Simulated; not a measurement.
# Run report: BH2Cl, molecular dynamics (part 1 of 4)

BH2Cl, computed with RKS B3LYP-D4/def2-mTZVP.

One setting was made poor on purpose. It belongs to a series of runs on one base structure; here: dynamics from the start. Figures and captions count atoms from 1; the log counts them from 0 in places.

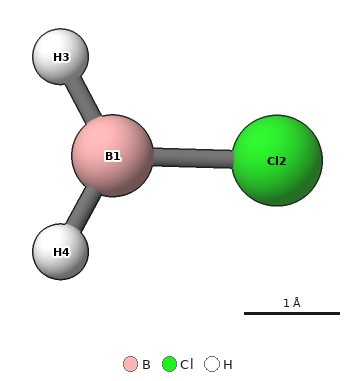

**Figure 1.** The structure as given in the input (ball-and-stick view, seen at a tilt; atoms are numbered from 1 in the order of the input). Bond lengths as drawn: B–Cl 1.75 Å and B–H 1.18 Å.

### Input file
```yaml
crystal:
  periodic: [false, false, false]
  atoms:
    - { symbol: B, position_ang: [0.0, 0.0, 0.007566] }
    - { symbol: Cl, position_ang: [0.0, 0.0, 1.759204] }
    - { symbol: H, position_ang: [1.043921, 0.0, -0.548385] }
    - { symbol: H, position_ang: [-1.043921, 0.0, -0.548385] }
basis:
  gaussian: { orbitals: def2-mTZVP }
hamiltonian:
  xc: b3lyp
  dispersion: d4
md:
  timestep: 0.5
  n_steps: 150
  ensemble: nvt_nose_hoover
  temperature: 1500.0
  initial_velocities: maxwell_boltzmann
  seed: 944210
  nose_hoover: { tau: 3.0, chain_length: 1 }
```

Run as:
```bash
dft run input.yaml --threads 1 --pin off --max-ram 2048MiB --backend cpu --events-out ev --progress --plain --runs-dir out
```

### Output
```
Engine: dft, aarch64-unknown-linux-gnu
Functional definition: B3LYP
  parameter a0 = 0.2
  parameter ax = 0.72
  parameter ac = 0.81
  exchange = (1 - a0 - ax)*slater_x + ax*b88_x + a0*exact_x
  correlation = (1 - ac)*vwn_rpa_c + ac*lyp_c
471 factors; integrals over basis functions are off by at most 4.3e-4 eV
mean field evaluation 1: about -13232.0915 eV, gradient 1.6e1 eV
mean field evaluation 2: about -13232.2719 eV, gradient 1.5e1 eV
mean field evaluation 4: about -13232.9679 eV, gradient 7.2e-1 eV
mean field evaluation 8: about -13232.9686 eV, gradient 3.1e-3 eV
mean field -13232.96861486 eV, -486.3026269677 hartree, gradient 3.8e-5 eV, S^2 0.000000; 0 other end points of the search recorded, 0 dependent functions left out
the calculation of the forces begins
reference -13232.96882327 eV, -486.3026346269 hartree; 12, 12 occupied and 35, 35 virtual orbitals, 471 factors
md step     0: t =     0.00 fs  T =  1500.0 K  F+E_penalty+E_count = -13233.03437034 eV  E_kin = 0.387780 eV  conserved = -13232.64659035 eV  (22 SCF iters)
these checks for a lower state are left out or cut short: starts, cluster_reference, orbital_swaps, neighbouring_geometries, increment
471 factors; integrals over basis functions are off by at most 4.2e-4 eV
mean field evaluation 16: about -13232.9482 eV, gradient 2.0e-2 eV
mean field -13232.94819512 eV, -486.3018765563 hartree, gradient 4.0e-5 eV, S^2 0.000000; 0 other end points of the search recorded, 0 dependent functions left out
the calculation of the forces begins
reference -13232.94840326 eV, -486.3018842052 hartree; 12, 12 occupied and 35, 35 virtual orbitals, 471 factors
md step     1: t =     0.50 fs  T =  1424.5 K  F+E_penalty+E_count = -13233.01394386 eV  E_kin = 0.368256 eV  conserved = -13232.64581714 eV  (21 SCF iters, 3 dispersion substeps)
[... from here on the SCF iterations and repeated set-up lines of each step are left out, up to the last step ...]
md step     2: t =     1.00 fs  T =  1227.1 K  F+E_penalty+E_count = -13232.96067287 eV  E_kin = 0.317218 eV  conserved = -13232.64481734 eV  (21 SCF iters, 3 dispersion substeps)
md step     3: t =     1.50 fs  T =   966.9 K  F+E_penalty+E_count = -13232.88856153 eV  E_kin = 0.249957 eV  conserved = -13232.64384337 eV  (23 SCF iters, 3 dispersion substeps)
md step     4: t =     2.00 fs  T =   698.6 K  F+E_penalty+E_count = -13232.81131884 eV  E_kin = 0.180610 eV  conserved = -13232.64302393 eV  (23 SCF iters, 3 dispersion substeps)
md step     5: t =     2.50 fs  T =   461.6 K  F+E_penalty+E_count = -13232.74018658 eV  E_kin = 0.119344 eV  conserved = -13232.64240489 eV  (23 SCF iters, 3 dispersion substeps)
md step     6: t =     3.00 fs  T =   280.5 K  F+E_penalty+E_count = -13232.68342479 eV  E_kin = 0.072518 eV  conserved = -13232.64198754 eV  (22 SCF iters, 3 dispersion substeps)
md step     7: t =     3.50 fs  T =   172.2 K  F+E_penalty+E_count = -13232.64677030 eV  E_kin = 0.044530 eV  conserved = -13232.64175742 eV  (21 SCF iters, 3 dispersion substeps)
md step     8: t =     4.00 fs  T =   155.7 K  F+E_penalty+E_count = -13232.63422001 eV  E_kin = 0.040259 eV  conserved = -13232.64170668 eV  (20 SCF iters, 3 dispersion substeps)
md step     9: t =     4.50 fs  T =   261.0 K  F+E_penalty+E_count = -13232.64849673 eV  E_kin = 0.067476 eV  conserved = -13232.64184570 eV  (21 SCF iters, 3 dispersion substeps)
md step    10: t =     5.00 fs  T =   536.8 K  F+E_penalty+E_count = -13232.69071033 eV  E_kin = 0.138763 eV  conserved = -13232.64221255 eV  (23 SCF iters, 3 dispersion substeps)
md step    11: t =     5.50 fs  T =  1049.3 K  F+E_penalty+E_count = -13232.75857261 eV  E_kin = 0.271258 eV  conserved = -13232.64288728 eV  (21 SCF iters, 3 dispersion substeps)
md step    12: t =     6.00 fs  T =  1852.9 K  F+E_penalty+E_count = -13232.84210172 eV  E_kin = 0.479012 eV  conserved = -13232.64399028 eV  (21 SCF iters, 3 dispersion substeps)
md step    13: t =     6.50 fs  T =  2899.6 K  F+E_penalty+E_count = -13232.91660959 eV  E_kin = 0.749614 eV  conserved = -13232.64562633 eV  (22 SCF iters, 3 dispersion substeps)
md step    14: t =     7.00 fs  T =  3897.5 K  F+E_penalty+E_count = -13232.93641393 eV  E_kin = 1.007573 eV  conserved = -13232.64765509 eV  (23 SCF iters, 3 dispersion substeps)
md step    15: t =     7.50 fs  T =  4301.1 K  F+E_penalty+E_count = -13232.84067465 eV  E_kin = 1.111910 eV  conserved = -13232.64905609 eV  (22 SCF iters, 3 dispersion substeps)
md step    16: t =     8.00 fs  T =  3700.8 K  F+E_penalty+E_count = -13232.58816845 eV  E_kin = 0.956737 eV  conserved = -13232.64730497 eV  (23 SCF iters, 3 dispersion substeps)
md step    17: t =     8.50 fs  T =  2324.9 K  F+E_penalty+E_count = -13232.21393762 eV  E_kin = 0.601037 eV  conserved = -13232.63987472 eV  (23 SCF iters, 3 dispersion substeps)
md step    18: t =     9.00 fs  T =   938.9 K  F+E_penalty+E_count = -13231.85268275 eV  E_kin = 0.242730 eV  conserved = -13232.62883040 eV  (22 SCF iters, 3 dispersion substeps)
md step    19: t =     9.50 fs  T =   282.2 K  F+E_penalty+E_count = -13231.67752672 eV  E_kin = 0.072959 eV  conserved = -13232.62238765 eV  (22 SCF iters, 3 dispersion substeps)
md step    20: t =    10.00 fs  T =   689.4 K  F+E_penalty+E_count = -13231.78207252 eV  E_kin = 0.178234 eV  conserved = -13232.62687985 eV  (23 SCF iters, 3 dispersion substeps)
md step    21: t =    10.50 fs  T =  1979.7 K  F+E_penalty+E_count = -13232.10474575 eV  E_kin = 0.511786 eV  conserved = -13232.63819135 eV  (23 SCF iters, 3 dispersion substeps)
md step    22: t =    11.00 fs  T =  3483.6 K  F+E_penalty+E_count = -13232.47223435 eV  E_kin = 0.900581 eV  conserved = -13232.64681426 eV  (23 SCF iters, 3 dispersion substeps)
md step    23: t =    11.50 fs  T =  4343.7 K  F+E_penalty+E_count = -13232.72506213 eV  E_kin = 1.122938 eV  conserved = -13232.64875523 eV  (23 SCF iters, 3 dispersion substeps)
md step    24: t =    12.00 fs  T =  4134.2 K  F+E_penalty+E_count = -13232.80831425 eV  E_kin = 1.068783 eV  conserved = -13232.64658298 eV  (23 SCF iters, 3 dispersion substeps)
md step    25: t =    12.50 fs  T =  3165.7 K  F+E_penalty+E_count = -13232.76181919 eV  E_kin = 0.818386 eV  conserved = -13232.64367263 eV  (22 SCF iters, 3 dispersion substeps)
md step    26: t =    13.00 fs  T =  2040.5 K  F+E_penalty+E_count = -13232.65541823 eV  E_kin = 0.527516 eV  conserved = -13232.64144237 eV  (22 SCF iters, 3 dispersion substeps)
md step    27: t =    13.50 fs  T =  1140.3 K  F+E_penalty+E_count = -13232.54325372 eV  E_kin = 0.294787 eV  conserved = -13232.64002454 eV  (21 SCF iters, 3 dispersion substeps)
md step    28: t =    14.00 fs  T =   557.3 K  F+E_penalty+E_count = -13232.45422303 eV  E_kin = 0.144086 eV  conserved = -13232.63921088 eV  (23 SCF iters, 3 dispersion substeps)
md step    29: t =    14.50 fs  T =   244.8 K  F+E_penalty+E_count = -13232.39920962 eV  E_kin = 0.063289 eV  conserved = -13232.63878919 eV  (24 SCF iters, 3 dispersion substeps)
md step    30: t =    15.00 fs  T =   132.5 K  F+E_penalty+E_count = -13232.38022409 eV  E_kin = 0.034245 eV  conserved = -13232.63863436 eV  (21 SCF iters, 3 dispersion substeps)
md step    31: t =    15.50 fs  T =   168.7 K  F+E_penalty+E_count = -13232.39580916 eV  E_kin = 0.043603 eV  conserved = -13232.63869508 eV  (20 SCF iters, 3 dispersion substeps)
md step    32: t =    16.00 fs  T =   323.4 K  F+E_penalty+E_count = -13232.44292964 eV  E_kin = 0.083596 eV  conserved = -13232.63895418 eV  (23 SCF iters, 3 dispersion substeps)
md step    33: t =    16.50 fs  T =   579.7 K  F+E_penalty+E_count = -13232.51730961 eV  E_kin = 0.149873 eV  conserved = -13232.63941808 eV  (23 SCF iters, 3 dispersion substeps)
md step    34: t =    17.00 fs  T =   921.8 K  F+E_penalty+E_count = -13232.61283100 eV  E_kin = 0.238315 eV  conserved = -13232.64011667 eV  (22 SCF iters, 3 dispersion substeps)
md step    35: t =    17.50 fs  T =  1318.8 K  F+E_penalty+E_count = -13232.72009431 eV  E_kin = 0.340941 eV  conserved = -13232.64107398 eV  (24 SCF iters, 3 dispersion substeps)
md step    36: t =    18.00 fs  T =  1711.0 K  F+E_penalty+E_count = -13232.82526488 eV  E_kin = 0.442332 eV  conserved = -13232.64225519 eV  (23 SCF iters, 3 dispersion substeps)
md step    37: t =    18.50 fs  T =  2010.2 K  F+E_penalty+E_count = -13232.91074993 eV  E_kin = 0.519664 eV  conserved = -13232.64351624 eV  (21 SCF iters, 3 dispersion substeps)
md step    38: t =    19.00 fs  T =  2124.2 K  F+E_penalty+E_count = -13232.95858578 eV  E_kin = 0.549159 eV  conserved = -13232.64455638 eV  (21 SCF iters, 3 dispersion substeps)
md step    39: t =    19.50 fs  T =  2003.6 K  F+E_penalty+E_count = -13232.95669410 eV  E_kin = 0.517959 eV  conserved = -13232.64494107 eV  (23 SCF iters, 3 dispersion substeps)
md step    40: t =    20.00 fs  T =  1678.2 K  F+E_penalty+E_count = -13232.90604956 eV  E_kin = 0.433845 eV  conserved = -13232.64429438 eV  (23 SCF iters, 3 dispersion substeps)
md step    41: t =    20.50 fs  T =  1254.5 K  F+E_penalty+E_count = -13232.82436344 eV  E_kin = 0.324301 eV  conserved = -13232.64263056 eV  (23 SCF iters, 3 dispersion substeps)
md step    42: t =    21.00 fs  T =   871.3 K  F+E_penalty+E_count = -13232.74232077 eV  E_kin = 0.225237 eV  conserved = -13232.64057292 eV  (23 SCF iters, 3 dispersion substeps)
md step    43: t =    21.50 fs  T =   647.9 K  F+E_penalty+E_count = -13232.69242205 eV  E_kin = 0.167498 eV  conserved = -13232.63914742 eV  (23 SCF iters, 3 dispersion substeps)
md step    44: t =    22.00 fs  T =   648.7 K  F+E_penalty+E_count = -13232.69528015 eV  E_kin = 0.167705 eV  conserved = -13232.63915378 eV  (23 SCF iters, 3 dispersion substeps)
md step    45: t =    22.50 fs  T =   868.4 K  F+E_penalty+E_count = -13232.75043339 eV  E_kin = 0.224493 eV  conserved = -13232.64058716 eV  (23 SCF iters, 3 dispersion substeps)
md step    46: t =    23.00 fs  T =  1234.4 K  F+E_penalty+E_count = -13232.83675432 eV  E_kin = 0.319105 eV  conserved = -13232.64264411 eV  (23 SCF iters, 3 dispersion substeps)
md step    47: t =    23.50 fs  T =  1626.2 K  F+E_penalty+E_count = -13232.92225862 eV  E_kin = 0.420418 eV  conserved = -13232.64431157 eV  (23 SCF iters, 3 dispersion substeps)
md step    48: t =    24.00 fs  T =  1914.5 K  F+E_penalty+E_count = -13232.97781369 eV  E_kin = 0.494931 eV  conserved = -13232.64499293 eV  (23 SCF iters, 3 dispersion substeps)
md step    49: t =    24.50 fs  T =  2009.2 K  F+E_penalty+E_count = -13232.98751114 eV  E_kin = 0.519422 eV  conserved = -13232.64469166 eV  (23 SCF iters, 3 dispersion substeps)
md step    50: t =    25.00 fs  T =  1894.1 K  F+E_penalty+E_count = -13232.95136747 eV  E_kin = 0.489660 eV  conserved = -13232.64377457 eV  (22 SCF iters, 3 dispersion substeps)
md step    51: t =    25.50 fs  T =  1621.5 K  F+E_penalty+E_count = -13232.88114333 eV  E_kin = 0.419179 eV  conserved = -13232.64265108 eV  (22 SCF iters, 3 dispersion substeps)
md step    52: t =    26.00 fs  T =  1275.7 K  F+E_penalty+E_count = -13232.79348709 eV  E_kin = 0.329788 eV  conserved = -13232.64159923 eV  (22 SCF iters, 3 dispersion substeps)
md step    53: t =    26.50 fs  T =   934.6 K  F+E_penalty+E_count = -13232.70436225 eV  E_kin = 0.241612 eV  conserved = -13232.64074987 eV  (22 SCF iters, 3 dispersion substeps)
md step    54: t =    27.00 fs  T =   651.0 K  F+E_penalty+E_count = -13232.62624908 eV  E_kin = 0.168290 eV  conserved = -13232.64013736 eV  (23 SCF iters, 3 dispersion substeps)
md step    55: t =    27.50 fs  T =   454.0 K  F+E_penalty+E_count = -13232.56765530 eV  E_kin = 0.117369 eV  conserved = -13232.63974801 eV  (22 SCF iters, 3 dispersion substeps)
md step    56: t =    28.00 fs  T =   360.8 K  F+E_penalty+E_count = -13232.53392725 eV  E_kin = 0.093264 eV  conserved = -13232.63955835 eV  (23 SCF iters, 3 dispersion substeps)
md step    57: t =    28.50 fs  T =   388.5 K  F+E_penalty+E_count = -13232.52828713 eV  E_kin = 0.100424 eV  conserved = -13232.63955935 eV  (20 SCF iters, 3 dispersion substeps)
md step    58: t =    29.00 fs  T =   562.7 K  F+E_penalty+E_count = -13232.55227294 eV  E_kin = 0.145459 eV  conserved = -13232.63976415 eV  (23 SCF iters, 3 dispersion substeps)
md step    59: t =    29.50 fs  T =   918.1 K  F+E_penalty+E_count = -13232.60520785 eV  E_kin = 0.237356 eV  conserved = -13232.64021577 eV  (22 SCF iters, 3 dispersion substeps)
md step    60: t =    30.00 fs  T =  1484.3 K  F+E_penalty+E_count = -13232.68223387 eV  E_kin = 0.383716 eV  conserved = -13232.64099332 eV  (23 SCF iters, 3 dispersion substeps)
md step    61: t =    30.50 fs  T =  2241.6 K  F+E_penalty+E_count = -13232.77056183 eV  E_kin = 0.579493 eV  conserved = -13232.64218321 eV  (23 SCF iters, 3 dispersion substeps)
md step    62: t =    31.00 fs  T =  3050.8 K  F+E_penalty+E_count = -13232.84537384 eV  E_kin = 0.788698 eV  conserved = -13232.64378556 eV  (22 SCF iters, 3 dispersion substeps)
md step    63: t =    31.50 fs  T =  3618.0 K  F+E_penalty+E_count = -13232.86984580 eV  E_kin = 0.935316 eV  conserved = -13232.64549175 eV  (23 SCF iters, 3 dispersion substeps)
md step    64: t =    32.00 fs  T =  3618.2 K  F+E_penalty+E_count = -13232.80647143 eV  E_kin = 0.935382 eV  conserved = -13232.64637228 eV  (23 SCF iters, 3 dispersion substeps)
md step    65: t =    32.50 fs  T =  2967.8 K  F+E_penalty+E_count = -13232.64221905 eV  E_kin = 0.767248 eV  conserved = -13232.64501627 eV  (23 SCF iters, 3 dispersion substeps)
md step    66: t =    33.00 fs  T =  1950.0 K  F+E_penalty+E_count = -13232.41224975 eV  E_kin = 0.504113 eV  conserved = -13232.64079834 eV  (22 SCF iters, 3 dispersion substeps)
md step    67: t =    33.50 fs  T =  1018.8 K  F+E_penalty+E_count = -13232.19576532 eV  E_kin = 0.263378 eV  conserved = -13232.63545179 eV  (22 SCF iters, 3 dispersion substeps)
md step    68: t =    34.00 fs  T =   522.2 K  F+E_penalty+E_count = -13232.07701185 eV  E_kin = 0.135009 eV  conserved = -13232.63247234 eV  (22 SCF iters, 3 dispersion substeps)
md step    69: t =    34.50 fs  T =   578.7 K  F+E_penalty+E_count = -13232.09700302 eV  E_kin = 0.149598 eV  conserved = -13232.63399775 eV  (22 SCF iters, 3 dispersion substeps)
md step    70: t =    35.00 fs  T =  1085.9 K  F+E_penalty+E_count = -13232.23150148 eV  E_kin = 0.280721 eV  conserved = -13232.63869179 eV  (23 SCF iters, 3 dispersion substeps)
md step    71: t =    35.50 fs  T =  1784.6 K  F+E_penalty+E_count = -13232.40971771 eV  E_kin = 0.461351 eV  conserved = -13232.64327962 eV  (23 SCF iters, 3 dispersion substeps)
md step    72: t =    36.00 fs  T =  2360.6 K  F+E_penalty+E_count = -13232.55659369 eV  E_kin = 0.610275 eV  conserved = -13232.64554404 eV  (23 SCF iters, 3 dispersion substeps)
md step    73: t =    36.50 fs  T =  2582.3 K  F+E_penalty+E_count = -13232.62787046 eV  E_kin = 0.667570 eV  conserved = -13232.64541802 eV  (23 SCF iters, 3 dispersion substeps)
md step    74: t =    37.00 fs  T =  2405.3 K  F+E_penalty+E_count = -13232.61929707 eV  E_kin = 0.621828 eV  conserved = -13232.64399002 eV  (22 SCF iters, 3 dispersion substeps)
md step    75: t =    37.50 fs  T =  1957.8 K  F+E_penalty+E_count = -13232.55363427 eV  E_kin = 0.506138 eV  conserved = -13232.64228239 eV  (23 SCF iters, 3 dispersion substeps)
md step    76: t =    38.00 fs  T =  1424.8 K  F+E_penalty+E_count = -13232.46167123 eV  E_kin = 0.368339 eV  conserved = -13232.64082039 eV  (23 SCF iters, 3 dispersion substeps)
md step    77: t =    38.50 fs  T =   947.2 K  F+E_penalty+E_count = -13232.36964396 eV  E_kin = 0.244873 eV  conserved = -13232.63975254 eV  (23 SCF iters, 3 dispersion substeps)
md step    78: t =    39.00 fs  T =   594.1 K  F+E_penalty+E_count = -13232.29497807 eV  E_kin = 0.153589 eV  conserved = -13232.63905238 eV  (23 SCF iters, 3 dispersion substeps)
md step    79: t =    39.50 fs  T =   384.3 K  F+E_penalty+E_count = -13232.24722793 eV  E_kin = 0.099342 eV  conserved = -13232.63863198 eV  (23 SCF iters, 3 dispersion substeps)
md step    80: t =    40.00 fs  T =   318.7 K  F+E_penalty+E_count = -13232.23128608 eV  E_kin = 0.082393 eV  conserved = -13232.63842975 eV  (23 SCF iters, 3 dispersion substeps)
md step    81: t =    40.50 fs  T =   401.6 K  F+E_penalty+E_count = -13232.24974801 eV  E_kin = 0.103814 eV  conserved = -13232.63842508 eV  (21 SCF iters, 3 dispersion substeps)
md step    82: t =    41.00 fs  T =   646.8 K  F+E_penalty+E_count = -13232.30355421 eV  E_kin = 0.167214 eV  conserved = -13232.63861763 eV  (21 SCF iters, 3 dispersion substeps)
md step    83: t =    41.50 fs  T =  1074.1 K  F+E_penalty+E_count = -13232.39171077 eV  E_kin = 0.277688 eV  conserved = -13232.63902533 eV  (23 SCF iters, 3 dispersion substeps)
md step    84: t =    42.00 fs  T =  1690.4 K  F+E_penalty+E_count = -13232.51018972 eV  E_kin = 0.436997 eV  conserved = -13232.63969842 eV  (23 SCF iters, 3 dispersion substeps)
md step    85: t =    42.50 fs  T =  2448.0 K  F+E_penalty+E_count = -13232.64933020 eV  E_kin = 0.632862 eV  conserved = -13232.64071765 eV  (23 SCF iters, 3 dispersion substeps)
md step    86: t =    43.00 fs  T =  3194.3 K  F+E_penalty+E_count = -13232.79058522 eV  E_kin = 0.825791 eV  conserved = -13232.64209924 eV  (23 SCF iters, 3 dispersion substeps)
md step    87: t =    43.50 fs  T =  3677.5 K  F+E_penalty+E_count = -13232.90717686 eV  E_kin = 0.950714 eV  conserved = -13232.64368304 eV  (22 SCF iters, 3 dispersion substeps)
md step    88: t =    44.00 fs  T =  3676.0 K  F+E_penalty+E_count = -13232.97198241 eV  E_kin = 0.950312 eV  conserved = -13232.64503339 eV  (22 SCF iters, 3 dispersion substeps)
md step    89: t =    44.50 fs  T =  3174.4 K  F+E_penalty+E_count = -13232.97105524 eV  E_kin = 0.820635 eV  conserved = -13232.64550946 eV  (22 SCF iters, 3 dispersion substeps)
md step    90: t =    45.00 fs  T =  2389.4 K  F+E_penalty+E_count = -13232.91425637 eV  E_kin = 0.617705 eV  conserved = -13232.64469752 eV  (23 SCF iters, 3 dispersion substeps)
md step    91: t =    45.50 fs  T =  1610.3 K  F+E_penalty+E_count = -13232.83312862 eV  E_kin = 0.416287 eV  conserved = -13232.64292071 eV  (22 SCF iters, 3 dispersion substeps)
```

Timing: the B3LYP-D4/def2-mTZVP dynamics run behind this (4 atoms in its input) took 3.1 min of wall time on one thread of Arm Neoverse N1, with a peak memory of 0.086 GiB. The host was shared with other jobs. The program was a development build.
